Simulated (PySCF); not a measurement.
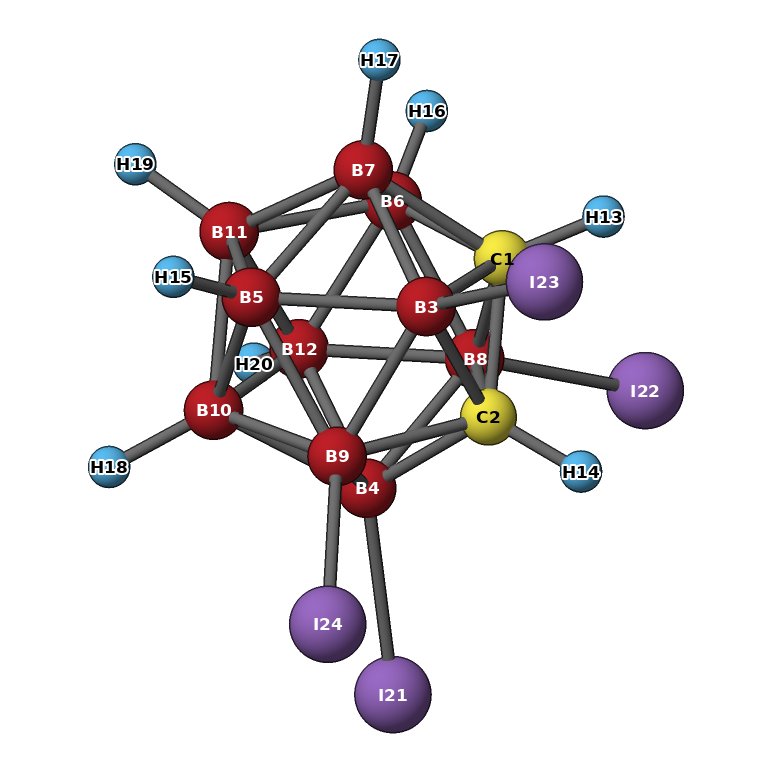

The questions are on isotropic NMR shieldings of the C atoms. The computed structure is the end point of a GFN2-xTB optimisation. No frequency run is at hand to confirm it as a minimum. Level of theory: GIAO B97-D/pcSseg-1 (def2-SVP on I) NMR shielding, non-relativistic, gas phase, but for def2 core potentials on I (PySCF 2.14.0).

Give the isotropic NMR shieldings of the C atoms atom by atom.

```json
{"atom": "C1", "σ (ppm)": "111.1"}
{"atom": "C2", "σ (ppm)": "103.3"}
```

The geometry is semi-empirical. Around B, I such bond lengths and angles can be off by a tenth of an ångström or more and by several degrees, and values that hang on the shape move with them.

Timing: the B97-D/pcSseg-1 I:def2-SVP NMR shielding run behind this (24 atoms in its input) took 1.8 min (wall time) on one thread of Arm Neoverse N1, with a peak memory of 0.66 GiB. The host was shared with other jobs, which can slow a run.
